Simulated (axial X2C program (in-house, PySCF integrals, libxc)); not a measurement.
## IrS⁺: relativistic diatomic calculation

IrS⁺, single determinant with M_S = 2 and |Λ| = 2. Level asked for: PBE, spin-free X2C-1e, Ir dyall-cv3z, S dyall-av3z (cores contracted) (axial X2C program (in-house, PySCF integrals, libxc)).

Outcome:

```tsv
quantity	value
outcome	not converged in a step after the SCF shown
largest ⟨S²⟩ along the curve	6.01
hardware	1 thread of Arm Neoverse V2, 24 GiB of memory available, shared host
wall time	4.9 s
peak memory	0.96 GiB
```

Diagnosis:

The SCF whose log is shown converged, but a later step did not. The run therefore gave no full result.

Input:
```
{"zs": [77, 16], "q": 1, "bas": ["dyall-cv3z", "dyall-av3z"], "levels": ["PBE0", "HF", "PBE"], "cc": true, "r0": 2.09, "thr": -2.0, "nmax": 90, "npts": 10, "nst": 2, "ntry": 6}
```

The line is the task of a batch: nuclear charges, charge, bases, the levels to run, a first guess of the distance and further settings. This report covers PBE without spin-orbit coupling. The log is that of the reference distance 2.083 Å.

The run was one of a batch that the task file lists, launched with:
```bash
python <driver script> task.json out
```

Log:
```
spin-free X2C-1e  PBE
basis functions 240  fitting functions 1198  grid points 5079
iter        total energy     max residual
   1     -18228.624348210     3.62e-01
   2     -18228.629202381     1.36e-02
   3     -18228.630253259     6.28e-02
   4     -18228.630870442     5.15e-02
   5     -18228.631014733     1.62e-02
   6     -18228.631038678     1.27e-03
   7     -18228.631039096     1.85e-03
   8     -18228.631039905     1.68e-04
   9     -18228.631039917     1.62e-04
  10     -18228.631039928     7.15e-06
  11     -18228.631039928     7.92e-06
converged
one-electron -25598.22769308  Coulomb 7435.04857973  exact exchange 0.00000000  xc functional -378.43623951  nuclear repulsion 312.98431294
```

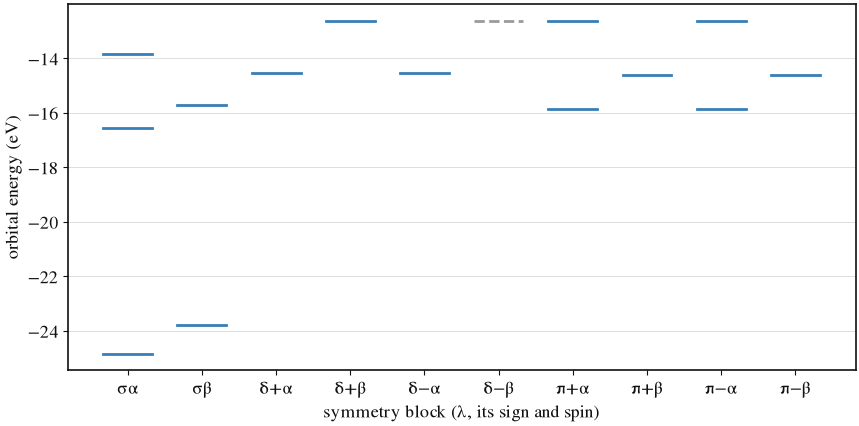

Fig. 1: Orbital energies near the frontier at 2.08 Å, filled (solid) and empty (dashed); a label such as π−α means λ = −1 and α spin. The highest filled orbital (π−α; 52 % S p, 34 % Ir d) lies at −12.62 eV, the lowest empty one (δ−β; 98 % Ir d) at −12.64 eV.
